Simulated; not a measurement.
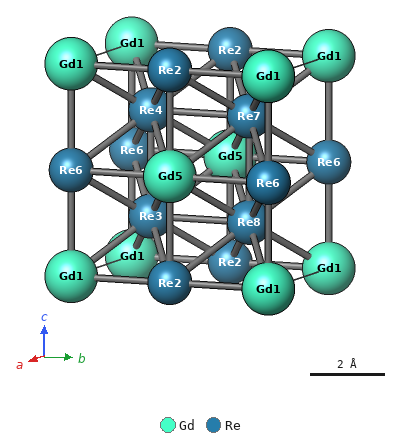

Fig. 1: The starting structure (ball-and-stick view of the reduced cell, seen slightly off an axis; atoms are numbered from 1 in the order of the input). An atom can appear more than once, as a periodic image. Near neighbours in the periodic cell (some may lie outside the picture): Gd has 12 Re at 2.92 Å; Re has 4 Gd at 2.92 Å and 8 Re at 2.92 Å.

**GdRe3: geometry relaxation (part 1 of 3)**

System: GdRe3 (Pm-3m, 8 atoms in the cell).
Method: DFT PBE+U, scalar-relativistic, plane waves, PAW, Ueff = 6 eV on Gd f, spin-polarised.

The structure was built on a prototype by a generator; it need not be a known phase. It belongs to a series of runs on one base structure; here: volume 17.588 Å³/atom. Figures and captions count atoms from 1; the log counts them from 0 in places.

**The program's output**
```
Gd: projections on atomic orbitals take those of the free atom [Kr 4d10] 4f7 5s2 5p6 5d1 6s2, of charge +0.00 (hamiltonian.pseudopotentials.projection_atoms); the dataset's partial waves leave at most 2.5e-4 of an orbital's norm unspanned inside its sphere
Re: projections on atomic orbitals take those of the free atom [Kr 4d10 4f14] 5s2 5p6 5d5 6s2, of charge +0.00 (hamiltonian.pseudopotentials.projection_atoms); the dataset's partial waves leave at most 7.1e-5 of an orbital's norm unspanned inside its sphere
hamiltonian.hubbard.sites[].starting_ns: atoms 0, 4 take their starting occupation matrices from start.occupation_matrices, whose run converged (SHA-256 )
Engine: dft, aarch64-unknown-linux-gnu
Pseudopotentials: kind: paw
Pseudopotential: Gd, paw, valence charge 18, recommended cutoff 420 eV (normal), Gd.paw
Pseudopotential: Re, paw, valence charge 15, recommended cutoff 420 eV (normal), Re.paw
Functional definition: PBE
  parameter kappa = 0.804
  parameter beta = 0.06672455060314922
  exchange = pbe_x(kappa = kappa, mu = beta*pi^2/3)
  correlation = pbe_c(beta = beta)
Crystal: 8 atoms, lattice volume = 140.706 Å³
Basis set: ecut = 420 eV, 2729 PW (Γ), exchange–correlation on 60×80×120 points (8 copies of the dense FFT grid, shifted against one another)
Bands: 85, of which v1, the nominal top of the filled ones, is band 63 counted from 1 (62 counted from 0)
Symmetry: 16 space group operations
Space group: P4/mmm (ITA 123), of the structure as read, at distance tolerance 5.2e-5 Å
Magnetic group: BNS 123.349 (UNI 1009), of the structure as read, at distance tolerance 5.2e-5 Å
k-points: 45 of 256
Non-local potential: Gd, projectors of the file, l = 0: 3, l = 1: 2, l = 2: 2, l = 3: 3
Non-local potential: Re, projectors of the file, l = 0: 3, l = 1: 2, l = 2: 2, l = 3: 1
PAW form: soft (Blöchl's): semilocal exchange-correlation on the pseudo side does not see the compensation charge
PAW one-centre angular grid: Gd, 590 points (default); XC on 64 Gauss nodes
PAW one-centre angular grid: Re, 590 points (default); XC on 64 Gauss nodes
Initial density: superposition of atomic densities (chi_scale 0.1, normalization cell, long waves kept (reshape's long-wave potential 0.00 eV rms))
Starting moments: Σ|m| = 15.52 μB on 2 of 8 sites
Starting magnetic order: antiferromagnet; a translation exchanges its spin sublattices: spin-degenerate at every k-point
Initial wavefunctions: pseudopotential atomic-orbital guess
Functional: x = pbe(κ = 0.804, μ = 0.2195149727645171), c = pbe(β = 0.06672455060314922)
SCF iter   1: F=—  HF=-83864.766923 eV  |F-HF|=—  |Δ(HF+E_count)|=         —  Δρ=1.70e-1 (↑1.70e-1 ↓1.70e-1)  dr2=1.90e1  dr2_m=3.46e1  M=0.000 μB ∫|m|=15.715 μB  β_m=1.00  ethr=3.10e-3  ⟨swp⟩=5.3  Hψ=11815  notcnv=0  defer=115
preconditioner: auto → Kerker (q_TF=auto, 2.679 Å⁻¹)  [metal: Δε(μ)=0.011 eV  Ē_g=8.940 eV  σ=0.050 eV  W_gap=0.12  n_scr=46 (ndim 8)  ℏωp=26.9 eV  f_vac=0.000  D(μ)=12.66/eV (n_scr^D=160)]
spin=Collinear: Kerker preconditioning applied to the charge; magnetization (m = ρ↑ − ρ↓) channel mixes plain (no charge-response kernel on spin).
SCF iter   2: F=—  HF=-83856.183749 eV  |F-HF|=—  |Δ(HF+E_count)|=    8.58e0  Δρ=3.30e-2 (↑3.30e-2 ↓3.30e-2)  dr2=7.74e0  dr2_m=2.05e-1  M=0.000 μB ∫|m|=15.090 μB  β_m=0.30  ethr=3.10e-3  ⟨swp⟩=2.1  Hψ=7323  notcnv=0  defer=647
SCF iter   3: F=—  HF=-83860.885435 eV  |F-HF|=—  |Δ(HF+E_count)|=    4.70e0  Δρ=1.35e-2 (↑1.35e-2 ↓1.35e-2)  dr2=1.05e-1  dr2_m=2.06e-1  M=0.000 μB ∫|m|=14.886 μB  β_m=0.30  ethr=3.10e-3  ⟨swp⟩=3.2  Hψ=5710  notcnv=0  defer=647
SCF iter   4: F=—  HF=-83863.487749 eV  |F-HF|=—  |Δ(HF+E_count)|=    2.60e0  Δρ=8.54e-3 (↑8.54e-3 ↓8.54e-3)  dr2=4.39e-2  dr2_m=8.33e-2  M=0.000 μB ∫|m|=14.828 μB  β_m=0.30  ethr=8.37e-5  ⟨swp⟩=2.4  Hψ=7600  notcnv=0  defer=609
SCF iter   5: F=—  HF=-83864.706064 eV  |F-HF|=—  |Δ(HF+E_count)|=    1.22e0  Δρ=5.39e-3 (↑5.39e-3 ↓5.39e-3)  dr2=6.26e-3  dr2_m=3.59e-2  M=0.000 μB ∫|m|=14.791 μB  β_m=0.30  ethr=3.48e-5  ⟨swp⟩=2.0  Hψ=6264  notcnv=0  defer=609
SCF iter   6: F=—  HF=-83865.288849 eV  |F-HF|=—  |Δ(HF+E_count)|=   5.83e-1  Δρ=3.89e-3 (↑3.89e-3 ↓3.89e-3)  dr2=1.70e-3  dr2_m=1.86e-2  M=0.000 μB ∫|m|=14.757 μB  β_m=0.30  ethr=4.97e-6  ⟨swp⟩=2.7  Hψ=6288  notcnv=0  defer=609
SCF iter   7: F=—  HF=-83865.579496 eV  |F-HF|=—  |Δ(HF+E_count)|=   2.91e-1  Δρ=2.74e-3 (↑2.74e-3 ↓2.74e-3)  dr2=1.25e-3  dr2_m=9.08e-3  M=0.000 μB ∫|m|=14.728 μB  β_m=0.30  ethr=1.35e-6  ⟨swp⟩=2.0  Hψ=7100  notcnv=0  defer=610
Mixer restart at iter 7: flushing history
SCF iter   8: F=—  HF=-83865.724492 eV  |F-HF|=—  |Δ(HF+E_count)|=         —  Δρ=1.61e-3 (↑1.61e-3 ↓1.61e-3)  dr2=1.28e-3  dr2_m=2.93e-3  M=0.000 μB ∫|m|=14.705 μB  β_m=0.30  ethr=9.94e-7  ⟨swp⟩=2.8  Hψ=6515  notcnv=0  defer=610
SCF iter   9: F=—  HF=-83865.793430 eV  |F-HF|=—  |Δ(HF+E_count)|=   6.89e-2  Δρ=1.17e-3 (↑1.17e-3 ↓1.17e-3)  dr2=1.21e-4  dr2_m=1.73e-3  M=0.000 μB ∫|m|=14.690 μB  β_m=0.30  ethr=9.94e-7  ⟨swp⟩=2.3  Hψ=5818  notcnv=0  defer=610
Mixer restart at iter 9: flushing history
spin-set hold released at iteration 9 (site moments contracting): the magnetisation degrees of freedom join the quasi-Newton model from the next iteration; the mixer history was flushed
SCF iter  10: F=—  HF=-83865.829374 eV  |F-HF|=—  |Δ(HF+E_count)|=   3.59e-2  Δρ=8.41e-4 (↑8.41e-4 ↓8.41e-4)  dr2=5.97e-5  dr2_m=9.00e-4  M=0.000 μB ∫|m|=14.677 μB  β_m=0.65  ethr=9.62e-8  ⟨swp⟩=2.6  Hψ=7334  notcnv=0  defer=612
SCF iter  11: F=—  HF=-83865.866108 eV  |F-HF|=—  |Δ(HF+E_count)|=   3.67e-2  Δρ=3.69e-4 (↑3.69e-4 ↓3.69e-4)  dr2=3.19e-4  dr2_m=1.08e-4  M=0.000 μB ∫|m|=14.635 μB  β_m=0.58  ethr=4.74e-8  ⟨swp⟩=3.1  Hψ=8684  notcnv=0  defer=612
SCF iter  12: F=—  HF=-83865.865931 eV  |F-HF|=—  |Δ(HF+E_count)|=   1.78e-4  Δρ=1.20e-4 (↑1.20e-4 ↓1.20e-4)  dr2=6.26e-6  dr2_m=1.75e-5  M=0.000 μB ∫|m|=14.635 μB  β_m=0.76  ethr=4.74e-8  ⟨swp⟩=2.9  Hψ=5957  notcnv=0  defer=612
SCF iter  13: F=—  HF=-83865.865957 eV  |F-HF|=—  |Δ(HF+E_count)|=   2.60e-5  Δρ=5.08e-5 (↑5.08e-5 ↓5.08e-5)  dr2=3.96e-6  dr2_m=2.59e-6  M=0.000 μB ∫|m|=14.630 μB  β_m=0.88  ethr=4.97e-9  ⟨swp⟩=2.2  Hψ=6158  notcnv=0  defer=612
SCF iter  14: F=—  HF=-83865.865961 eV  |F-HF|=—  |Δ(HF+E_count)|=   4.15e-6  Δρ=1.99e-5 (↑1.99e-5 ↓1.99e-5)  dr2=4.22e-6  dr2_m=1.31e-7  M=0.000 μB ∫|m|=14.628 μB  β_m=0.81  ethr=3.15e-9  ⟨swp⟩=2.0  Hψ=5603  notcnv=0  defer=612
SCF iter  15: F=—  HF=-83865.865961 eV  |F-HF|=—  |Δ(HF+E_count)|=   7.17e-8  Δρ=1.02e-5 (↑1.02e-5 ↓1.02e-5)  dr2=7.19e-7  dr2_m=6.77e-8  M=0.000 μB ∫|m|=14.628 μB  β_m=0.91  ethr=3.15e-9  ⟨swp⟩=2.0  Hψ=4084  notcnv=0  defer=612
SCF iter  16: F=-83865.865961 eV  HF=-83865.865961 eV  |F-HF|=2.34e-8  |Δ(HF+E_count)|=   1.40e-7  Δρ=3.11e-6 (↑3.11e-6 ↓3.11e-6)  dr2=4.04e-8  dr2_m=8.41e-9  M=0.000 μB ∫|m|=14.627 μB  ethr=7.94e-11  ⟨swp⟩=12.3  Hψ=21385  notcnv=0
SCF 1 converged in 16 iterations: F = -83865.865961 eV  dr2 = 4.04e-8
  greatest PAW one-centre occupation: 1.000 electrons in one spin orbital (limit 2), on the Re atom at site 5 (counted from 0), in its partial waves of l = 0
relax step   1: F+E_penalty+E_count = -83865.86596100 eV  Δ(F+E_penalty+E_count) = +0.000e0 eV  max|allowed force component| = 6.449e-29 eV/Å  Δτ_max = 0.0000 Å  P = +0.754 GPa  Ω = 140.706 Å³  fix = [volume]  reactions: volume +0.754 GPa  (16 SCF iters, dr2 threshold 1.00e-7 eV, accepted)
Basis set: ecut = 420 eV, 2713 PW (Γ), exchange–correlation on 60×80×120 points (8 copies of the dense FFT grid, shifted against one another)
Initial density: handed on by an earlier stage of this run
Starting moments: Σ|m| = 15.52 μB on 2 of 8 sites; this step starts from the density that it was given
Initial wavefunctions: those handed on with the density
iter 1 solved again at ethr=5.82e-6 eV; its pass at ethr=3.10e-3 eV (dr2=7.34e-3 eV) is discarded
SCF iter   1: F=—  HF=-83865.867910 eV  |F-HF|=—  |Δ(HF+E_count)|=         —  Δρ=9.18e-4 (↑9.18e-4 ↓9.18e-4)  dr2=7.18e-3  dr2_m=3.63e-4  M=0.000 μB ∫|m|=14.634 μB  β_m=0.30  ethr=5.82e-6  ⟨swp⟩=2.4  Hψ=15333  notcnv=0
preconditioner: auto → Kerker (q_TF=auto, 2.679 Å⁻¹)  [metal: Δε(μ)=0.005 eV  Ē_g=9.142 eV  σ=0.050 eV  W_gap=0.06  n_scr=46 (ndim 8)  ℏωp=26.9 eV  f_vac=0.000  D(μ)=9.94/eV (n_scr^D=112)]
spin=Collinear: Kerker preconditioning applied to the charge; magnetization (m = ρ↑ − ρ↓) channel mixes plain (no charge-response kernel on spin).
SCF iter   2: F=—  HF=-83865.867481 eV  |F-HF|=—  |Δ(HF+E_count)|=   4.29e-4  Δρ=4.56e-4 (↑4.56e-4 ↓4.56e-4)  dr2=2.12e-4  dr2_m=1.91e-4  M=0.000 μB ∫|m|=14.634 μB  β_m=0.31  ethr=5.70e-6  ⟨swp⟩=1.4  Hψ=3948  notcnv=0
SCF iter   3: F=—  HF=-83865.867500 eV  |F-HF|=—  |Δ(HF+E_count)|=   1.89e-5  Δρ=3.24e-4 (↑3.24e-4 ↓3.24e-4)  dr2=1.08e-4  dr2_m=9.70e-5  M=0.000 μB ∫|m|=14.635 μB  β_m=0.48  ethr=1.68e-7  ⟨swp⟩=2.0  Hψ=6546  notcnv=0
SCF iter   4: F=—  HF=-83865.867545 eV  |F-HF|=—  |Δ(HF+E_count)|=   4.52e-5  Δρ=6.14e-5 (↑6.14e-5 ↓6.14e-5)  dr2=7.81e-6  dr2_m=2.61e-6  M=0.000 μB ∫|m|=14.635 μB  β_m=0.77  ethr=8.58e-8  ⟨swp⟩=2.0  Hψ=6123  notcnv=0
SCF iter   5: F=—  HF=-83865.867546 eV  |F-HF|=—  |Δ(HF+E_count)|=   6.29e-7  Δρ=1.47e-5 (↑1.47e-5 ↓1.47e-5)  dr2=2.70e-6  dr2_m=3.87e-8  M=0.000 μB ∫|m|=14.636 μB  β_m=0.81  ethr=6.20e-9  ⟨swp⟩=2.0  Hψ=6571  notcnv=0
SCF iter   6: F=—  HF=-83865.867546 eV  |F-HF|=—  |Δ(HF+E_count)|=   1.36e-7  Δρ=3.58e-6 (↑3.58e-6 ↓3.58e-6)  dr2=1.45e-7  dr2_m=2.72e-9  M=0.000 μB ∫|m|=14.636 μB  β_m=0.90  ethr=2.14e-9  ⟨swp⟩=1.4  Hψ=3851  notcnv=0
iter 7 did not close the SCF: its close was put off until two iterations running show no level that it waits for move by more than its bar (scf_convergence_deferred on its scf_iter line)
SCF iter   7: F=-83865.867546 eV  HF=-83865.867546 eV  |F-HF|=6.87e-9  |Δ(HF+E_count)|=   8.32e-9  Δρ=8.65e-7 (↑8.65e-7 ↓8.65e-7)  dr2=3.04e-9  dr2_m=3.28e-10  M=0.000 μB ∫|m|=14.636 μB  β_m=0.90  ethr=8.14e-11  ⟨swp⟩=9.6  Hψ=17465  notcnv=0
Mixer restart at iter 7: flushing history
SCF iter   8: F=—  HF=-83865.867546 eV  |F-HF|=—  |Δ(HF+E_count)|=         —  Δρ=3.11e-7 (↑3.11e-7 ↓3.11e-7)  dr2=4.33e-10  dr2_m=3.45e-11  M=0.000 μB ∫|m|=14.636 μB  β_m=0.90  ethr=2.41e-12  ⟨swp⟩=2.0  Hψ=6378  notcnv=0
SCF iter   9: F=-83865.867546 eV  HF=-83865.867546 eV  |F-HF|=1.38e-9  |Δ(HF+E_count)|=   8.40e-9  Δρ=3.41e-7 (↑3.41e-7 ↓3.41e-7)  dr2=1.31e-9  dr2_m=2.35e-11  M=0.000 μB ∫|m|=14.636 μB  ethr=1.00e-12  ⟨swp⟩=3.0  Hψ=7939  notcnv=0
the search or the solves at the SCF's close seem to have found levels that the self-consistency loop had missed (the run counts 2). By its estimate they hold under 1e-12 electrons; where the run keeps them, the occupations were computed again with them
SCF 2 converged in 9 iterations: F = -83865.867546 eV  dr2 = 1.31e-9
relax step   2: F+E_penalty+E_count = -83865.86754581 eV  Δ(F+E_penalty+E_count) = -1.585e-3 eV  max|allowed force component| = 7.573e-29 eV/Å  Δτ_max = 0.0000 Å  P = +0.750 GPa  Ω = 140.706 Å³  energy of the carried Pulay correction = +3.823e-8 eV  fix = [volume]  reactions: volume +0.750 GPa  (9 SCF iters, dr2 threshold 1.03e-7 eV, accepted)
[... from here on the SCF iterations and repeated set-up lines of each step are left out, up to the last step ...]
SCF 3 converged in 9 iterations: F = -83865.880081 eV  dr2 = 3.03e-9
relax step   3: F+E_penalty+E_count = -83865.88008065 eV  Δ(F+E_penalty+E_count) = -1.253e-2 eV  max|allowed force component| = 1.004e-28 eV/Å  Δτ_max = 0.0000 Å  P = +0.741 GPa  Ω = 140.706 Å³  energy of the carried Pulay correction = +1.417e-7 eV  fix = [volume]  reactions: volume +0.741 GPa  (9 SCF iters, dr2 threshold 7.45e-7 eV, accepted)
SCF 4 converged in 11 iterations: F = -83866.021631 eV  dr2 = 1.44e-8
relax step   4: F+E_penalty+E_count = -83866.02163108 eV  Δ(F+E_penalty+E_count) = -1.416e-1 eV  max|allowed force component| = 1.979e-28 eV/Å  Δτ_max = 0.0000 Å  P = +0.712 GPa  Ω = 140.706 Å³  energy of the carried Pulay correction = +4.659e-7 eV  fix = [volume]  reactions: volume +0.712 GPa  (11 SCF iters, dr2 threshold 8.00e-7 eV, accepted)
SCF 5 converged in 13 iterations: F = -83866.481053 eV  dr2 = 5.09e-10
relax step   5: F+E_penalty+E_count = -83866.48105287 eV  Δ(F+E_penalty+E_count) = -4.594e-1 eV  max|allowed force component| = 7.721e-28 eV/Å  Δτ_max = 0.0000 Å  P = +0.037 GPa  Ω = 140.706 Å³  energy of the carried Pulay correction = +1.027e-6 eV  fix = [volume]  reactions: volume +0.037 GPa  (13 SCF iters, dr2 threshold 8.00e-7 eV, accepted)
SCF 6 converged in 13 iterations: F = -83867.232673 eV  dr2 = 3.67e-10
relax step   6: F+E_penalty+E_count = -83867.23267255 eV  Δ(F+E_penalty+E_count) = -7.516e-1 eV  max|allowed force component| = 3.762e-28 eV/Å  Δτ_max = 0.0000 Å  P = -1.053 GPa  Ω = 140.706 Å³  energy of the carried Pulay correction = +1.579e-6 eV  fix = [volume]  reactions: volume -1.053 GPa  (13 SCF iters, dr2 threshold 8.00e-7 eV, accepted)
SCF 7 converged in 11 iterations: F = -83868.048698 eV  dr2 = 2.91e-8
relax step   7: F+E_penalty+E_count = -83868.04869836 eV  Δ(F+E_penalty+E_count) = -8.160e-1 eV  max|allowed force component| = 3.665e-28 eV/Å  Δτ_max = 0.0000 Å  P = -2.968 GPa  Ω = 140.706 Å³  energy of the carried Pulay correction = +2.123e-6 eV  fix = [volume]  reactions: volume -2.968 GPa  (11 SCF iters, dr2 threshold 8.00e-7 eV, accepted)
SCF 8 converged in 10 iterations: F = -83868.342742 eV  dr2 = 4.12e-7
relax step   8: F+E_penalty+E_count = -83868.34274222 eV  Δ(F+E_penalty+E_count) = -2.940e-1 eV  max|allowed force component| = 7.135e-28 eV/Å  Δτ_max = 0.0000 Å  P = -4.377 GPa  Ω = 140.706 Å³  energy of the carried Pulay correction = +2.661e-6 eV  fix = [volume]  reactions: volume -4.377 GPa  (10 SCF iters, dr2 threshold 8.00e-7 eV, accepted)
SCF 9 converged in 7 iterations: F = -83868.343633 eV  dr2 = 4.34e-9
relax step   9: F+E_penalty+E_count = -83868.34363329 eV  Δ(F+E_penalty+E_count) = -8.911e-4 eV  max|allowed force component| = 1.429e-27 eV/Å  Δτ_max = 0.0000 Å  P = -4.302 GPa  Ω = 140.706 Å³  energy of the carried Pulay correction = +2.628e-6 eV  fix = [volume]  reactions: volume -4.302 GPa  (7 SCF iters, dr2 threshold 8.00e-7 eV, accepted)
SCF 10 converged in 7 iterations: F = -83868.343711 eV  dr2 = 1.26e-10
relax step  10: F+E_penalty+E_count = -83868.34371126 eV  Δ(F+E_penalty+E_count) = -7.797e-5 eV  max|allowed force component| = 4.407e-29 eV/Å  Δτ_max = 0.0000 Å  P = -4.317 GPa  Ω = 140.706 Å³  energy of the carried Pulay correction = +2.635e-6 eV  fix = [volume]  reactions: volume -4.317 GPa  (7 SCF iters, dr2 threshold 6.09e-8 eV, accepted)
SCF 11 converged in 11 iterations: F = -83868.408444 eV  dr2 = 1.50e-11
```

The PBE+U fixed-volume relaxation behind this (8 atoms in its input) took 7.6 min of wall time on 2 threads of Arm Neoverse V1, with a peak memory of 1.3 GiB. Command: `dft run input.yaml --threads 2 --pin off --max-ram 2662MiB --backend cpu --events-out ev --progress --plain --runs-dir out`. The host was shared with other jobs. The program was a development build.
